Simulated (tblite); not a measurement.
# Run report: Ge$_{29}$H$_{32}$O, geometry relaxation (part 1 of 2)

The run: geometry relaxation of Ge$_{29}$H$_{32}$O. Method and program: GFN2-xTB geometry optimisation, gas phase (tblite 0.8.0).

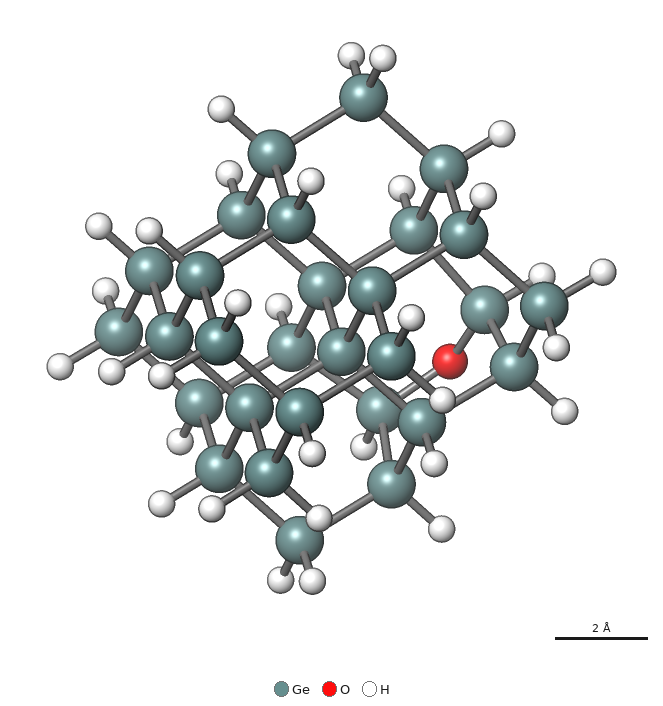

*The structure as given in the input (ball-and-stick view, seen at a tilt). Sticks mark near contacts.*

Bond lengths as drawn: Ge–Ge 2.40 to 2.42 Å, Ge–H 1.50 to 1.52 Å and Ge–O 1.85 to 1.86 Å.

Input
```
{"job": {"kind": "relax", "xc": "GFN2-xTB", "basis": "xTB"}, "charge": 0, "multiplicity": 1}
Ge    -4.296000    -1.612700    -0.760800
Ge    -1.537400    -4.599000    -0.957900
Ge    -1.532400    -1.812300    -3.750500
Ge    -1.558800    -1.804000     1.802200
Ge    -2.943900    -3.210500     0.425300
Ge    -1.550500     0.966800    -0.969900
Ge    -2.936000    -0.429700    -2.356300
Ge    -1.530800     0.953700     4.603100
Ge    -4.298200     0.757100     1.610500
Ge    -1.540400     3.750700     1.811600
Ge    -2.938200     2.351800     0.429300
Ge    -2.945400    -0.423900     3.209300
Ge     1.234900    -1.815800    -0.962100
Ge    -0.157700    -3.206900    -2.355400
Ge     4.024100    -1.813900     1.819200
Ge     2.631000    -3.201700     0.430700
Ge     1.239100     3.753500    -0.965400
Ge     4.025800     0.956900    -0.961300
Ge     1.238100     0.968100    -3.749100
Ge     2.630700    -0.418400    -2.351400
Ge    -0.151800    -0.418200    -5.144300
Ge    -0.149200     2.356200    -2.354900
Ge     5.421900    -0.424800     0.436000
Ge    -0.153700     5.141500     0.420500
Ge     1.238800     0.969700     1.817400
Ge     2.621800     2.353200     0.421800
Ge     2.633600    -0.422100     3.201600
Ge    -0.153900    -0.423200     0.425000
Ge    -0.159300     2.353100     3.204300
O     -5.101900    -0.425200     0.429000
H     -5.233200    -2.448000    -1.601300
H     -2.390600    -5.508400    -1.807800
H     -0.660700    -5.470000    -0.075400
H     -2.409800    -2.684800    -4.621200
H     -0.683900    -2.680800     2.679300
H     -3.806700    -4.089200     1.293900
H     -3.801800     0.441300    -3.241100
H     -2.387800     1.810500     5.507100
H     -0.658600     0.069600     5.470000
H     -5.241600     1.603600     2.449800
H     -2.412000     4.622600     2.687300
H     -3.795100     3.231400    -0.437500
H     -3.802300    -1.295800     4.087800
H      0.716100    -4.081200    -3.227800
H      4.892600    -2.692600     2.696700
H      3.496100    -4.089600    -0.445600
H      1.770500    -4.093600     1.288200
H      2.113200     4.625000    -1.839200
H      4.902600     1.834200    -1.833600
H      2.115400     1.842200    -4.620400
H      3.499800    -1.301400    -3.224600
H     -1.008500     0.445000    -6.035200
H      0.715900    -1.288200    -6.034500
H     -1.025200     3.226900    -3.231500
H      6.308300    -1.296100    -0.434600
H      6.307100     0.439100     1.295800
H     -1.008500     6.029200    -0.445600
H      0.719000     6.042200     1.287100
H      3.500800     3.227000     1.298100
H      1.767200    -1.286800     4.092700
H      3.494200     0.443100     4.092700
H      0.717400     3.225700     4.078800
```

The first line tells a small driver script what to run in tblite; the rest is the geometry in Å.

Hardware: 8 CPU threads, shared host.

Command:
```bash
OMP_NUM_THREADS=8 python <driver script> task.json out
```

What the program printed
```
step      E/eV     max force
  0   -2090.12008    0.798
  1   -2090.21039    0.665
  2   -2090.38722    0.526
  3   -2090.43673    0.533
  4   -2090.56726    0.584
  5   -2090.65333    0.497
  6   -2090.74390    0.448
  7   -2090.83126    0.394
  8   -2090.92699    0.569
  9   -2090.99113    0.561
 10   -2091.02062    0.393
 11   -2091.03803    0.199
 12   -2091.05097    0.216
 13   -2091.06456    0.240
 14   -2091.07963    0.330
 15   -2091.09564    0.309
 16   -2091.11096    0.208
 17   -2091.12188    0.161
 18   -2091.12720    0.116
 19   -2091.12970    0.129
 20   -2091.13198    0.124
 21   -2091.13508    0.109
 22   -2091.13873    0.149
 23   -2091.14203    0.137
 24   -2091.14443    0.081
 25   -2091.14617    0.054
 26   -2091.14742    0.055
 27   -2091.14832    0.052
 28   -2091.14909    0.038
 29   -2091.14985    0.045
 30   -2091.15061    0.053
 31   -2091.15132    0.044
 32   -2091.15195    0.036
 33   -2091.15256    0.036
 34   -2091.15313    0.036
 35   -2091.15360    0.034
 36   -2091.15395    0.029
 37   -2091.15422    0.024
 38   -2091.15448    0.024
 39   -2091.15475    0.025
 40   -2091.15505    0.032
 41   -2091.15541    0.033
 42   -2091.15579    0.027
 43   -2091.15608    0.024
 44   -2091.15628    0.022
 45   -2091.15648    0.025
 46   -2091.15673    0.029
 47   -2091.15706    0.030
 48   -2091.15740    0.030
 49   -2091.15769    0.028
 50   -2091.15796    0.021
 51   -2091.15821    0.025
 52   -2091.15843    0.032
 53   -2091.15861    0.033
 54   -2091.15878    0.028
 55   -2091.15895    0.021
 56   -2091.15914    0.026
 57   -2091.15933    0.029
 58   -2091.15956    0.028
 59   -2091.15984    0.030
 60   -2091.16014    0.038
 61   -2091.16041    0.038
 62   -2091.16061    0.030
 63   -2091.16076    0.019
```

Trajectory as extended XYZ (Å, eV, eV/Å), 8 of the 24 frames kept, from step=0 to step=63
```
62
Properties=species:S:1:pos:R:3:forces:R:3 step=0 energy=-2090.12008
Ge   -4.2960   -1.6127   -0.7608    0.3770   0.2980   0.4020
Ge   -1.5374   -4.5990   -0.9579   -0.0330   0.2820   0.0070
Ge   -1.5324   -1.8123   -3.7505    0.1130   0.1700  -0.1790
Ge   -1.5588   -1.8040    1.8022   -0.5210  -0.2610   0.2970
Ge   -2.9439   -3.2105    0.4253    0.1810   0.1080  -0.0630
Ge   -1.5505    0.9668   -0.9699   -0.2950   0.4170  -0.3870
Ge   -2.9360   -0.4297   -2.3563   -0.1970  -0.1600   0.1790
Ge   -1.5308    0.9537    4.6031   -0.1110   0.0280  -0.3330
Ge   -4.2982    0.7571    1.6105    0.2990  -0.3180  -0.2200
Ge   -1.5404    3.7507    1.8116    0.1510   0.1480  -0.1450
Ge   -2.9382    2.3518    0.4293   -0.1130  -0.2560   0.2110
Ge   -2.9454   -0.4239    3.2093    0.2340   0.0690  -0.0960
Ge    1.2349   -1.8158   -0.9621    0.2750  -0.4750  -0.1980
Ge   -0.1577   -3.2069   -2.3554   -0.3340  -0.2240   0.1280
Ge    4.0241   -1.8139    1.8192   -0.0190   0.0300  -0.0530
Ge    2.6310   -3.2017    0.4307    0.2020   0.1790   0.0780
Ge    1.2391    3.7535   -0.9654   -0.2490   0.2450   0.1380
Ge    4.0258    0.9569   -0.9613    0.2920  -0.0910   0.2270
Ge    1.2381    0.9681   -3.7491   -0.2010  -0.1610  -0.2720
Ge    2.6307   -0.4184   -2.3514    0.0010   0.3010  -0.1390
Ge   -0.1518   -0.4182   -5.1443    0.1050  -0.0490   0.2110
Ge   -0.1492    2.3562   -2.3549    0.3880   0.0570  -0.0300
Ge    5.4219   -0.4248    0.4360   -0.2090  -0.1030  -0.0850
Ge   -0.1537    5.1415    0.4205    0.1500  -0.1500   0.1060
Ge    1.2388    0.9697    1.8174    0.1890   0.1090   0.4750
Ge    2.6218    2.3532    0.4218    0.1640   0.1320  -0.4050
Ge    2.6336   -0.4221    3.2016    0.1020  -0.1970  -0.1460
Ge   -0.1539   -0.4232    0.4250   -0.0410  -0.1230   0.1660
Ge   -0.1593    2.3531    3.2043   -0.3600  -0.0760   0.2490
O    -5.1019   -0.4252    0.4290    0.3890  -0.0080  -0.0500
H    -5.2332   -2.4480   -1.6013   -0.7970  -0.0070  -0.0380
H    -2.3906   -5.5084   -1.8078    0.0460  -0.1940   0.0020
H    -0.6607   -5.4700   -0.0754   -0.1070  -0.0930  -0.0640
H    -2.4098   -2.6848   -4.6212   -0.1420  -0.1500  -0.1170
H    -0.6839   -2.6808    2.6793    0.3670  -0.1140   0.1130
H    -3.8067   -4.0892    1.2939   -0.1060  -0.1290   0.2390
H    -3.8018    0.4413   -3.2411   -0.0340   0.2170  -0.1160
H    -2.3878    1.8105    5.5071    0.0750  -0.0290   0.1800
H    -0.6586    0.0696    5.4700   -0.0810   0.0430   0.1290
H    -5.2416    1.6036    2.4498   -0.7170  -0.0200  -0.0500
H    -2.4120    4.6226    2.6873   -0.1470   0.1200   0.1520
H    -3.7951    3.2314   -0.4375   -0.1150   0.1970  -0.2930
H    -3.8023   -1.2958    4.0878   -0.1210  -0.2520   0.1420
H     0.7161   -4.0812   -3.2278    0.1670  -0.0800  -0.1240
H     4.8926   -2.6926    2.6967    0.1210  -0.1050   0.1100
H     3.4961   -4.0896   -0.4456   -0.1120  -0.0930   0.0770
H     1.7705   -4.0936    1.2882    0.0100  -0.1650  -0.0380
H     2.1132    4.6250   -1.8392    0.1700   0.1070  -0.1170
H     4.9026    1.8342   -1.8336    0.0790   0.0980  -0.1010
H     2.1154    1.8422   -4.6204    0.1530   0.1090  -0.0980
H     3.4998   -1.3014   -3.2246    0.1160  -0.1240  -0.0860
H    -1.0085    0.4450   -6.0352    0.0130  -0.0220  -0.1920
H     0.7159   -1.2882   -6.0345   -0.1060   0.0790  -0.1200
H    -1.0252    3.2269   -3.2315   -0.0770   0.0800  -0.0770
H     6.3083   -1.2961   -0.4346    0.1240   0.1010   0.1120
H     6.3071    0.4391    1.2958    0.2010  -0.0280  -0.0200
H    -1.0085    6.0292   -0.4456    0.0000   0.2060   0.0080
H     0.7190    6.0422    1.2871   -0.1570   0.0640  -0.1190
H     3.5008    3.2270    1.2981    0.0950   0.0690   0.1140
H     1.7672   -1.2868    4.0927    0.0560   0.0940   0.1100
H     3.4942    0.4431    4.0927   -0.0620  -0.0180   0.1440
H     0.7174    3.2257    4.0788    0.1570   0.1170   0.0690
62
Properties=species:S:1:pos:R:3:forces:R:3 step=3 energy=-2090.43673
Ge   -4.2754   -1.5975   -0.7308   -0.3030  -0.3140  -0.1720
Ge   -1.5451   -4.5824   -0.9568   -0.1300  -0.2450   0.0180
Ge   -1.5283   -1.8012   -3.7669   -0.1830  -0.1200   0.0070
Ge   -1.5976   -1.8335    1.8346    0.2860  -0.1520   0.1350
Ge   -2.9344   -3.2097    0.4269   -0.1860  -0.2380   0.1910
Ge   -1.5738    1.0055   -1.0069    0.1150   0.0120  -0.0370
Ge   -2.9563   -0.4401   -2.3483   -0.0530   0.1090  -0.2120
Ge   -1.5434    0.9545    4.5827   -0.0810  -0.0430   0.2710
Ge   -4.2819    0.7323    1.6012   -0.2510   0.1200   0.2880
Ge   -1.5326    3.7655    1.8026   -0.1780   0.0230   0.1120
Ge   -2.9534    2.3396    0.4426   -0.1080   0.2790  -0.1480
Ge   -2.9328   -0.4253    3.2096   -0.2280  -0.2010   0.2370
Ge    1.2593   -1.8586   -0.9829   -0.0360   0.0440  -0.0780
Ge   -0.1847   -3.2297   -2.3523    0.0910  -0.0420  -0.2440
Ge    4.0285   -1.8156    1.8188    0.1760  -0.1270   0.1310
Ge    2.6494   -3.1919    0.4411    0.0020  -0.1690   0.0660
Ge    1.2229    3.7814   -0.9579    0.1930   0.1470  -0.1350
Ge    4.0560    0.9517   -0.9469    0.0830   0.0840  -0.1740
Ge    1.2253    0.9588   -3.7787    0.1650   0.1500  -0.1270
Ge    2.6342   -0.3916   -2.3664    0.0970  -0.0250  -0.0540
Ge   -0.1464   -0.4213   -5.1356   -0.1220   0.0060  -0.2810
Ge   -0.1137    2.3666   -2.3638    0.0260   0.1450  -0.1710
Ge    5.4105   -0.4344    0.4346    0.2110  -0.0270   0.1630
Ge   -0.1460    5.1369    0.4271   -0.1650   0.2370  -0.0520
Ge    1.2571    0.9842    1.8599    0.0100   0.1240  -0.0540
Ge    2.6373    2.3677    0.3875    0.0090   0.0670   0.0810
Ge    2.6464   -0.4399    3.1941    0.0820   0.0110   0.1500
Ge   -0.1598   -0.4357    0.4396   -0.0520  -0.0250  -0.0200
Ge   -0.1884    2.3540    3.2295    0.1070   0.2210   0.0450
O    -5.0588   -0.4254    0.4245    0.2060   0.0150   0.0130
H    -5.3092   -2.4363   -1.5925   -0.2230   0.3380   0.3470
H    -2.3832   -5.5263   -1.8044    0.0690  -0.0510   0.0760
H    -0.6743   -5.4778   -0.0837   -0.1120  -0.0010  -0.0660
H    -2.4219   -2.6977   -4.6320    0.0130   0.0080  -0.0270
H    -0.6468   -2.6908    2.6894    0.1370  -0.0150   0.0200
H    -3.8135   -4.0984    1.3146    0.0380   0.0220   0.0160
H    -3.8036    0.4620   -3.2506    0.0120   0.0510   0.0020
H    -2.3784    1.8051    5.5244    0.0540  -0.0710   0.0680
H    -0.6710    0.0773    5.4798   -0.1410   0.0990  -0.0300
H    -5.3122    1.5910    2.4343   -0.2560  -0.3260  -0.3180
H    -2.4243    4.6332    2.7002    0.0150   0.0170  -0.0130
H    -3.8025    3.2466   -0.4633    0.0460  -0.0370  -0.0110
H    -3.8101   -1.3172    4.0979    0.0450  -0.0070  -0.0260
H     0.7298   -4.0877   -3.2377   -0.0350  -0.0080   0.0160
H     4.9038   -2.7015    2.7059    0.0410  -0.0070   0.0060
H     3.4849   -4.1005   -0.4366   -0.0160  -0.1010   0.0660
H     1.7750   -4.1085    1.2814    0.0960  -0.0280  -0.0800
H     2.1283    4.6347   -1.8488    0.0180   0.0410   0.0060
H     4.9109    1.8430   -1.8425    0.0690   0.0160  -0.0140
H     2.1293    1.8512   -4.6296    0.0300  -0.0030  -0.0500
H     3.5100   -1.3114   -3.2317    0.0020   0.0400   0.0080
H    -1.0035    0.4390   -6.0524    0.0880  -0.0930  -0.0460
H     0.7046   -1.2796   -6.0478   -0.0440   0.0320  -0.1010
H    -1.0294    3.2329   -3.2371    0.0730  -0.0100   0.0150
H     6.3224   -1.2854   -0.4229    0.1050   0.0380   0.0480
H     6.3253    0.4319    1.2898    0.0380  -0.1160  -0.0990
H    -1.0043    6.0476   -0.4404    0.0940   0.0430   0.1040
H     0.7039    6.0514    1.2761   -0.0190   0.1320   0.0030
H     3.5096    3.2329    1.3076    0.0140   0.0010  -0.0290
H     1.7740   -1.2769    4.1048    0.0510   0.0320   0.0810
H     3.4859    0.4380    4.1067   -0.0550  -0.0990   0.0620
H     0.7304    3.2352    4.0846   -0.0300  -0.0050   0.0180
62
Properties=species:S:1:pos:R:3:forces:R:3 step=7 energy=-2090.83126
Ge   -4.3152   -1.6603   -0.7419    0.2070   0.1910   0.0150
Ge   -1.5871   -4.6108   -0.9561    0.1010   0.1560  -0.1070
Ge   -1.5721   -1.8136   -3.7914    0.0430   0.0600  -0.0190
Ge   -1.5667   -1.9083    1.9090    0.0920   0.2740  -0.2680
Ge   -2.9631   -3.2649    0.4793    0.1350   0.1680  -0.0660
Ge   -1.5690    1.0575   -1.0608    0.1400  -0.2060   0.2440
Ge   -2.9973   -0.4265   -2.3816    0.0790   0.0100   0.2120
Ge   -1.5839    0.9529    4.6113    0.0400   0.1470  -0.1820
Ge   -4.3142    0.7392    1.6624    0.1790   0.0380  -0.2080
Ge   -1.5721    3.7930    1.8159    0.0180  -0.0240  -0.0680
Ge   -2.9990    2.3826    0.4250    0.1340  -0.2620   0.0340
Ge   -2.9655   -0.4802    3.2666    0.1810   0.0730  -0.1720
Ge    1.2785   -1.8953   -1.0290   -0.1520   0.2690   0.1610
Ge   -0.2041   -3.2706   -2.4069   -0.0060   0.1240   0.1880
Ge    4.0789   -1.8535    1.8552   -0.1280   0.0220  -0.0130
Ge    2.6756   -3.2134    0.4613   -0.0630   0.1220  -0.2190
Ge    1.2507    3.8611   -0.9764   -0.0320  -0.0860   0.1280
Ge    4.1180    0.9631   -0.9669   -0.1190  -0.0270   0.0940
Ge    1.2512    0.9777   -3.8575   -0.0070  -0.1440   0.0600
Ge    2.6637   -0.3632   -2.3997   -0.0810  -0.0800   0.0860
Ge   -0.1701   -0.4337   -5.1846    0.0540  -0.0760   0.1590
Ge   -0.0482    2.4199   -2.4204   -0.0120  -0.0990   0.1270
Ge    5.4446   -0.4575    0.4656   -0.0870   0.0310  -0.1900
Ge   -0.1739    5.1833    0.4342    0.1100  -0.1120   0.1130
Ge    1.2787    1.0326    1.8934   -0.1710  -0.1890  -0.2580
Ge    2.6615    2.4029    0.3621   -0.0300  -0.1150   0.0550
Ge    2.6781   -0.4568    3.2150   -0.1680   0.1420  -0.1080
Ge   -0.1774   -0.4538    0.4503    0.1230   0.1480  -0.1080
Ge   -0.2048    2.4072    3.2729    0.0070  -0.1890  -0.1470
O    -4.9392   -0.4233    0.4252   -0.0770  -0.0620   0.0320
H    -5.5141   -2.3131   -1.4661   -0.2710   0.1120   0.1890
H    -2.3647   -5.5873   -1.7855   -0.1830  -0.2150  -0.1070
H    -0.7229   -5.5009   -0.1082    0.0980  -0.1340   0.1120
H    -2.4412   -2.7194   -4.6649   -0.0480  -0.0390  -0.1180
H    -0.5428   -2.7191    2.7194    0.0310  -0.0930   0.0930
H    -3.8298   -4.1252    1.3659   -0.2070  -0.2410   0.1540
H    -3.8119    0.5127   -3.2740   -0.0990  -0.0110  -0.0910
H    -2.3604    1.7835    5.5887   -0.1800   0.1020   0.2080
H    -0.7234    0.1080    5.4993    0.1400  -0.1530   0.1720
H    -5.5179    1.4637    2.3105   -0.2510  -0.1970  -0.1130
H    -2.4435    4.6636    2.7204   -0.0530   0.1290   0.0440
H    -3.8120    3.2707   -0.5126   -0.1270   0.1210  -0.0170
H    -3.8272   -1.3683    4.1264   -0.2240  -0.1690   0.2570
H     0.7417   -4.1114   -3.2577   -0.0320  -0.1470  -0.1150
H     4.9473   -2.7285    2.7331    0.1850  -0.1380   0.1360
H     3.4716   -4.1586   -0.4032    0.1400  -0.1340  -0.0020
H     1.8053   -4.1506    1.2563   -0.0590  -0.1040   0.1220
H     2.1674    4.6771   -1.8707    0.1080   0.1940  -0.0820
H     4.9566    1.8670   -1.8664    0.1360   0.0190  -0.0230
H     2.1696    1.8728   -4.6733    0.1010   0.0740  -0.1860
H     3.5295   -1.3124   -3.2444    0.0430   0.0430  -0.0560
H    -0.9825    0.4143   -6.1131   -0.1470   0.1320  -0.2240
H     0.6791   -1.2632   -6.1111    0.0590  -0.0820  -0.1480
H    -1.0168    3.2492   -3.2514   -0.0190   0.1340  -0.1340
H     6.3845   -1.2635   -0.3929    0.1170  -0.1070  -0.0470
H     6.3808    0.3956    1.2642    0.1950   0.1220   0.1770
H    -0.9843    6.1102   -0.4148   -0.1630   0.2370  -0.1430
H     0.6775    6.1149    1.2636    0.0270   0.1130   0.0520
H     3.5305    3.2465    1.3109    0.0360   0.0510  -0.0470
H     1.7993   -1.2563    4.1531    0.0000  -0.0660   0.0430
H     3.4690    0.4042    4.1614    0.1690   0.0330   0.1700
H     0.7430    3.2583    4.1113   -0.0340   0.1140   0.1510
```

The GFN2-xTB geometry optimisation behind this (62 atoms in its input) took 18 s of wall time on 8 threads of Arm Neoverse V1, with a peak memory of 0.13 GiB. The machine was shared, so the time is rough.
